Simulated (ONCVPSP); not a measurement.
# Run report: I, pseudopotential generation

Iodine (I, Z = 53), core [Kr], reference valence 4d10 5s2 5p5, valence charge 17. Computed at this level: ONCV potential, PBE, scalar-relativistic, made with ONCVPSP 4.0.1.

### The input
```
# ATOM AND REFERENCE CONFIGURATION
# atsym  z   nc   nv     iexc    psfile
  I 53.00    8    3        4      upf
#
#   n    l    f
    1    0    2.00
    2    0    2.00
    2    1    6.00
    3    0    2.00
    3    1    6.00
    3    2   10.00
    4    0    2.00
    4    1    6.00
    4    2   10.00
    5    0    2.00
    5    1    5.00
#
# PSEUDOPOTENTIAL AND OPTIMIZATION
# lmax
    2
#
#   l,   rc,      ep,       ncon, nbas, qcut
    0    1.75    0.00    3    6    3.20
    1    1.95    0.00    5    9    4.20
    2    0.90    0.00    5    9   11.30
#
# LOCAL POTENTIAL
# lloc, lpopt,  rc(5),   dvloc0
    4    5    0.80    3.00
#
# VANDERBILT-KLEINMAN-BYLANDER PROJECTORs
# l, nproj, debl
    0    2    1.70
    1    2    1.70
    2    2    3.00
#
# MODEL CORE CHARGE
# icmod, fcfact, rcfact
    0    0.00    0.00
#
# LOG DERIVATIVE ANALYSIS
# epsh1, epsh2, depsh
   -3.00    5.00    0.02
#
# OUTPUT GRID
# rlmax, drl
    6.00    0.01
#
# TEST CONFIGURATIONS
# ncnf
    4
# nvcnf
#   n    l    f
    3
    4    2   10.00
    5    0    2.00
    5    1    4.00
#
    3
    4    2   10.00
    5    0    2.00
    5    1    3.00
#
    3
    4    2   10.00
    5    0    2.00
    5    1    2.00
#
    3
    4    2   10.00
    5    0    2.00
    5    1    4.50
#
```

Hardware: 1 CPU thread, shared host.

Launched with:
```bash
oncvpsp.x < I.dat > I.out
```

### Output (extracts)
```
ONCVPSP  (Optimized Norm-Conservinng Vanderbilt PSeudopotential)
scalar-relativistic version 4.0.1

#   n    l    f        energy (Ha)
    1    0    2.00    -1.2121791E+03
    2    0    2.00    -1.8728461E+02
    2    1    6.00    -1.6808982E+02
    3    0    2.00    -3.7799889E+01
    3    1    6.00    -3.1580509E+01
    3    2   10.00    -2.2268858E+01
    4    0    2.00    -6.6367360E+00
    4    1    6.00    -4.6880850E+00
    4    2   10.00    -1.8477097E+00
    5    0    2.00    -6.3971309E-01
    5    1    5.00    -2.6040395E-01

Reference configufation results
  iterations    24
  all-electron total energy (Ha)   -7.11639687D+03

Begin loop to  construct optimized pseudo wave functions
and semi-local pseudopoentials for all angular momenta

   Wellstate for l =  0  n =  6
     eigenvalue =   1.0603
     asymptotic potential =   1.5603
     half-point radius =  3.0072

Calculating optimized projector #   1

 for l=   0

    Fraction of norm inside rc  0.406797
    Optimizing pswf for qcut=   3.20 a_B^-1,  ecut=   5.14 Ha
    Residual kinetic energy error=  1.43D-02 Ha

    Energy error per electron        Cutoff
         Ha          eV             Ha
         0.01000     0.27211        5.73
         0.00100     0.02721       25.10
         0.00010     0.00272       41.91
         0.00001     0.00027       83.17

Calculating optimized projector #   2

 for l=   0

    Fraction of norm inside rc  0.185088
    Optimizing pswf for qcut=   3.20 a_B^-1,  ecut=   5.14 Ha
    Residual kinetic energy error=  4.89D-02 Ha

    Energy error per electron        Cutoff
         Ha          eV             Ha
         0.01000     0.27211        7.45
         0.00100     0.02721       24.09
         0.00010     0.00272       47.43
         0.00001     0.00027      101.78

   Wellstate for l =  1  n =  6
     eigenvalue =   1.4396
     asymptotic potential =   1.9396
     half-point radius =  3.1141

Calculating optimized projector #   1

 for l=   1

    Fraction of norm inside rc  0.310302
    Optimizing pswf for qcut=   4.21 a_B^-1,  ecut=   8.86 Ha
    Residual kinetic energy error=  5.33D-04 Ha

    Energy error per electron        Cutoff
         Ha          eV             Ha
         0.01000     0.27211        4.69
         0.00100     0.02721        8.22
         0.00010     0.00272       16.06
         0.00001     0.00027       41.32

Calculating optimized projector #   2

 for l=   1

    Fraction of norm inside rc  0.237102
    Optimizing pswf for qcut=   4.21 a_B^-1,  ecut=   8.86 Ha
    Residual kinetic energy error=  8.88D-03 Ha

    Energy error per electron        Cutoff
         Ha          eV             Ha
         0.01000     0.27211        8.94
         0.00100     0.02721       73.21
         0.00010     0.00272       88.03
         0.00001     0.00027       96.18

   Wellstate for l =  2  n =  5
     eigenvalue =   1.1523
     asymptotic potential =   1.6523
     half-point radius =  2.2296

Calculating optimized projector #   1

 for l=   2

    Fraction of norm inside rc  0.528749
    Optimizing pswf for qcut=  11.29 a_B^-1,  ecut=  63.73 Ha
    Residual kinetic energy error=  3.44D-04 Ha

    Energy error per electron        Cutoff
         Ha          eV             Ha
         0.01000     0.27211       46.35
         0.00100     0.02721       58.28
         0.00010     0.00272       95.02
         0.00001     0.00027      324.76

Calculating optimized projector #   2

 for l=   2

    Fraction of norm inside rc  0.083575
    Optimizing pswf for qcut=  11.29 a_B^-1,  ecut=  63.73 Ha
    Residual kinetic energy error=  5.69D-04 Ha

    Energy error per electron        Cutoff
         Ha          eV             Ha
         0.01000     0.27211       41.72
         0.00100     0.02721       58.69
         0.00010     0.00272      178.59
         0.00001     0.00027      437.51

Construct Vanderbilt / Kleinmman-Bylander projectors

B matrix Hermiticity error, ll=   0
   1   2    1.8327E-04

  Orthonormal projector coefficients  1.5868E+01  1.4890E+00

B matrix Hermiticity error, ll=   1
   1   2    1.5221E-04

  Orthonormal projector coefficients  1.2505E+01  2.1830E+00

B matrix Hermiticity error, ll=   2
   1   2    6.9024E-04

  Orthonormal projector coefficients  1.3313E+01  3.4015E+00

Pseudoatom total energy -109.608800

Diagnostic tests using Vanderbilt-Kleinman-Bylander pseudopotentials
  1 or more projectors used as specified by nproj input data

   l    rcore       rmatch      e in        delta e   norm test  slope test

   0   1.7514552   1.8046332  -0.6397131   0.0000616   1.0000668   1.0007782
   0   1.7514552   1.8046332   1.0602869   0.0001616   1.0003037   1.0003037

   1   1.9505752   2.0097988  -0.2604040  -0.0000000   1.0000425   0.9998894
   1   1.9505752   2.0097988   1.4395961   0.0000024   1.0002185   1.0002185

   2   0.9016192   0.9289944  -1.8477097   0.0000282   1.0002556   1.0003346
   2   0.9016192   0.9289944   1.1522903   0.0000924   1.0006190   1.0006190

 Testing for bound ghosts
   n   l    E NL Schr. Eq   E Basis Diag.   E Cutoff

       0                      -12.523375     40.78  WARNING - GHOST(-)
   1   0       -0.639652       -0.637754     40.78

       1                       -3.540105    103.38  WARNING - GHOST(-)
   2   1       -0.260404       -0.254481    103.38

   3   2       -1.847681       -1.841462    544.53

 Testing for highly-localized positive-energy ghosts
       l    <radius>/rc     E Basis Diag.   E Cutoff

       0        0.760133        4.517224     40.78  WARNING - GHOST(+)

Test configuration 0

   n   l     f        eae           eps        diff
   1   0  2.0000-1212.17912322
   2   0  2.0000 -187.28460533
   2   1  6.0000 -168.08982013
   3   0  2.0000  -37.79988861
   3   1  6.0000  -31.58050856
   3   2 10.0000  -22.26885795
   4   0  2.0000   -6.63673599
   4   1  6.0000   -4.68808496
   4   2 10.0000   -1.84770970   -1.84768147    2.82D-05
   5   0  2.0000   -0.63971309   -0.63965151    6.16D-05
   5   1  5.0000   -0.26040395   -0.26040398   -2.75D-08

    Total energies and differences
      AE_ref= -7.11639687D+03  AE_tst= -7.11639687D+03  dif=  0.00D+00
      PS_ref= -1.09608800D+02  PS_tst= -1.09608800D+02  dif=  2.27D-13
      PSP excitation error= -2.27D-13

Test configuration 1

   n   l     f        eae           eps        diff
   1   0  2.0000-1212.53510118
   2   0  2.0000 -187.63889398
   2   1  6.0000 -168.44431142
   3   0  2.0000  -38.15327342
   3   1  6.0000  -31.93391085
   3   2 10.0000  -22.62227744
   4   0  2.0000   -6.98832530
   4   1  6.0000   -5.03946913
   4   2 10.0000   -2.19812760   -2.19592512    2.20D-03
   5   0  2.0000   -0.96468162   -0.96451369    1.68D-04
   5   1  4.0000   -0.56407253   -0.56408047   -7.94D-06

    Total energies and differences
      AE_ref= -7.11639687D+03  AE_tst= -7.11598780D+03  dif=  4.09D-01
      PS_ref= -1.09608800D+02  PS_tst= -1.09199612D+02  dif=  4.09D-01
      PSP excitation error= -1.20D-04

Test configuration 2

   n   l     f        eae           eps        diff
   1   0  2.0000-1212.94163381
   2   0  2.0000 -188.04228087
   2   1  6.0000 -168.84806038
   3   0  2.0000  -38.55495309
   3   1  6.0000  -32.33562081
   3   2 10.0000  -23.02402976
   4   0  2.0000   -7.38650069
   4   1  6.0000   -5.43720523
   4   2 10.0000   -2.59398567   -2.58833160    5.65D-03
   5   0  2.0000   -1.32312434   -1.32272122    4.03D-04
   5   1  3.0000   -0.89966770   -0.89959313    7.46D-05

    Total energies and differences
      AE_ref= -7.11639687D+03  AE_tst= -7.11525846D+03  dif=  1.14D+00
      PS_ref= -1.09608800D+02  PS_tst= -1.08470086D+02  dif=  1.14D+00
      PSP excitation error= -3.01D-04

Test configuration 3

   n   l     f        eae           eps        diff
   1   0  2.0000-1213.39139915
   2   0  2.0000 -188.48727061
   2   1  6.0000 -169.29358926
   3   0  2.0000  -38.99731861
   3   1  6.0000  -32.77803069
   3   2 10.0000  -23.46651357
   4   0  2.0000   -7.82340321
   4   1  6.0000   -5.87338758
   4   2 10.0000   -3.02725608   -3.01677136    1.05D-02
   5   0  2.0000   -1.70752607   -1.70659640    9.30D-04
   5   1  2.0000   -1.26029889   -1.25987479    4.24D-04

    Total energies and differences
      AE_ref= -7.11639687D+03  AE_tst= -7.11418064D+03  dif=  2.22D+00
      PS_ref= -1.09608800D+02  PS_tst= -1.07392189D+02  dif=  2.22D+00
      PSP excitation error= -3.83D-04

Test configuration 4

   n   l     f        eae           eps        diff
   1   0  2.0000-1212.35014114
   2   0  2.0000 -187.45494814
   2   1  6.0000 -168.26024555
   3   0  2.0000  -37.96987195
   3   1  6.0000  -31.75049913
   3   2 10.0000  -22.43885442
   4   0  2.0000   -6.80601731
   4   1  6.0000   -4.85728990
   4   2 10.0000   -2.01653683   -2.01557565    9.61D-04
   5   0  2.0000   -0.79735827   -0.79725310    1.05D-04
   5   1  4.5000   -0.40765832   -0.40766659   -8.27D-06

    Total energies and differences
      AE_ref= -7.11639687D+03  AE_tst= -7.11623032D+03  dif=  1.67D-01
      PS_ref= -1.09608800D+02  PS_tst= -1.09442197D+02  dif=  1.67D-01
      PSP excitation error= -4.87D-05
```

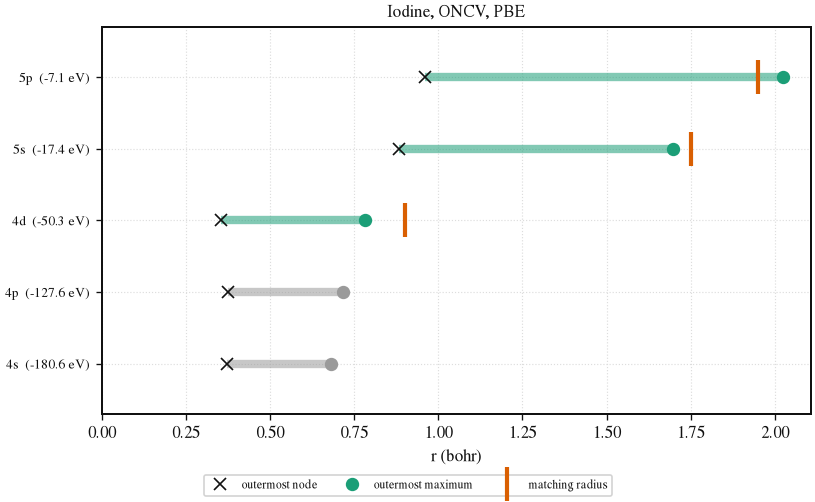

Fig. 1: Outer shells of the all-electron reference atom: each bar runs from the outermost node (or the nucleus) to the outermost maximum of u(r); the tick is the radius chosen for the pseudo-wave. Shells without a tick have no pseudo-wave of their own. Levels, nodes and maxima are from ld1.x, scalar-relativistic.

- Radii against the shells: 4d: 0.90 bohr, outside the maximum; 5s: 1.75 bohr, outside the maximum; 5p: 1.95 bohr, between node and maximum.

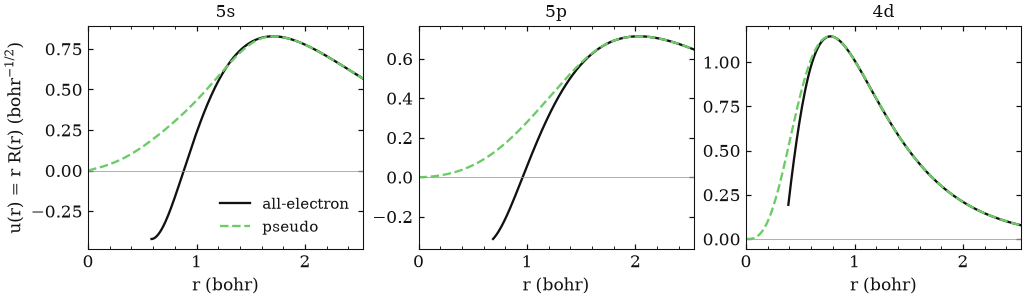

Fig. 2: All-electron valence functions (solid) with their pseudo partners (dashed). The innermost oscillations of some all-electron curves aren't drawn. Reference configuration 4d10 5s2 5p5.

- Matching radii: 5s at 1.75 bohr; 5p at 1.95 bohr; 4d at 0.90 bohr. The curves merge smoothly, so the plot gives these only roughly.
- Nodes of the pseudo-waves: 5s has no node; 5p has no node; 4d has no node. The potential isn't sound: its ghost test gives GHOST(-) flagged for s at -340.8 eV, p at -96.3 eV; GHOST(+) flagged for s at 122.9 eV.

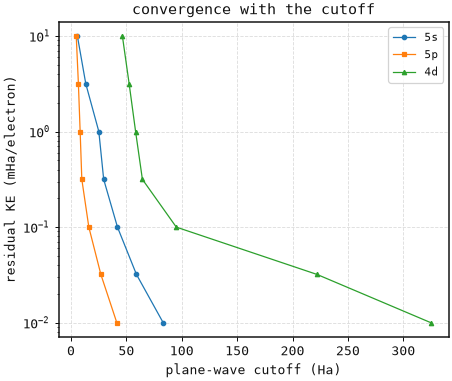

Fig. 3: Residual kinetic energy of the pseudo-waves (the first of each channel, and further valence shells) beyond the plane-wave cutoff, as the generator prints it.

- Cutoffs for the occupied states: 58 Ha for 1 mHa and 95 Ha for 0.1 mHa per electron. The first is set by 4d.
- Cutoffs for 1 mHa per electron: 4d: 58 Ha; 5s: 25 Ha; 5p: 8.2 Ha.
- Hardest wave at 1 mHa per electron: 4d, with rc = 0.90 bohr and qcut = 11.3 1/bohr. The optimisation minimises, but can't always remove, the kinetic energy above qcut²/2 = 63.8 Ha, and a larger rc would as a rule soften the wave at some cost in transferability.

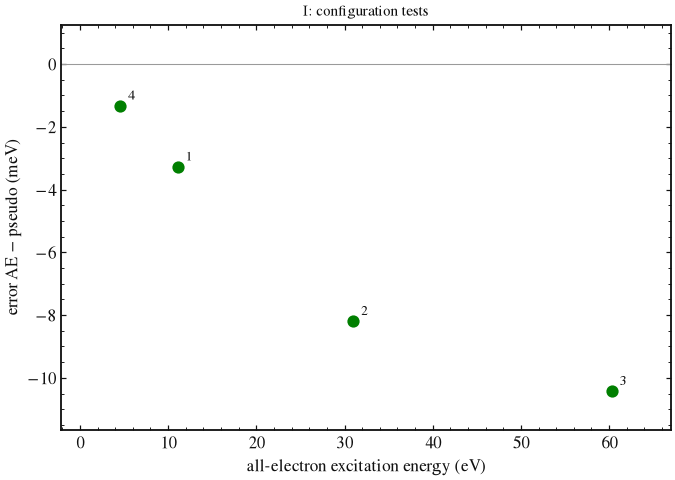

Fig. 4: Errors, all-electron minus pseudo, of the energies of valence configurations relative to the unpolarised reference 4d10 5s2 5p5. Points: 1 = 4d10 5s2 5p4; 2 = 4d10 5s2 5p3; 3 = 4d10 5s2 5p2; 4 = 4d10 5s2 5p4.5.

- Worst configuration: 4d10 5s2 5p2 (charge +3): the error is -10 meV on an all-electron energy of +60.31 eV relative to the reference, or 0.017 %.
- Errors in meV: 4d10 5s2 5p4: -3.3; 4d10 5s2 5p3: -8.2; 4d10 5s2 5p2: -10; 4d10 5s2 5p4.5: -1.3.
- Configurations within 10 meV and within 50 meV: 3 and 4 of 4.

### Key numbers

- outcome: generated, with a ghost state
- cutoffs needed: 58 Ha and 95 Ha (the cutoffs at which the residual kinetic energy of the hardest occupied pseudo-wave falls to 1 and 0.1 mHa per electron)
- ghost test: GHOST(-) flagged for s at -340.8 eV, p at -96.3 eV; GHOST(+) flagged for s at 122.9 eV
- largest excitation error: -10 meV (all-electron minus pseudo) for 4d10 5s2 5p2, out of 4 test configurations
- range over which the phases arctan(r R′/R) at the test radius agree within 0.05 rad (a looser test near the poles than one of phase shifts): s: up to about 3.8 Ha; p: up to about 4.0 Ha; d: over the whole range computed; f: not judged, local potential alone
- wall time: 3.7 s

### Notes

The potential has a bound ghost state, so it can't be used as it stands. The scattering phases part by more than π/2 and stay apart in s from about 4.4 Ha: a level there is either far displaced or one that only the pseudo-atom has.
